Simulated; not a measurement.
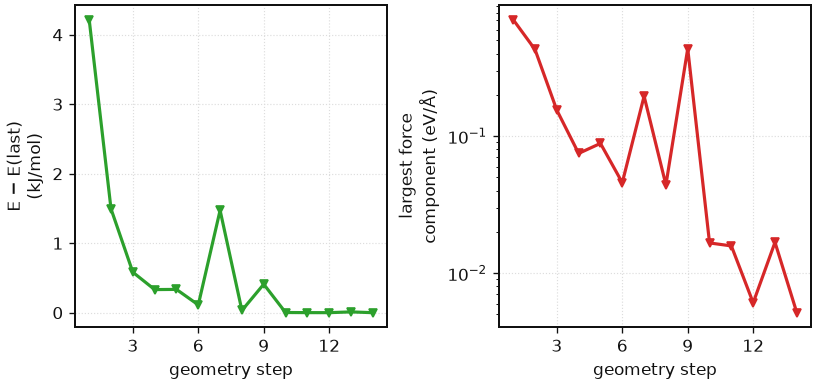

History of a geometry optimisation.

The run: C2H3Si (charge −1), by the program, RKS PBE0-D4/def2-TZVPD.

### How did the optimisation end?

The optimisation met its thresholds at geometry 14, counting the start as the first. The energy fell by about 4.2 kJ/mol from the first step to the last, with a rise at steps 7 and 9. The largest force on an atom goes from about 0.71 eV/Å at the start to 5 × 10⁻³ eV/Å at the end.

Cost: the PBE0-D4/def2-TZVPD run behind this (6 atoms in its input) took 19 s on 2 threads of AMD EPYC 9R14. The host was shared, so the time is rough. The program was a development build.
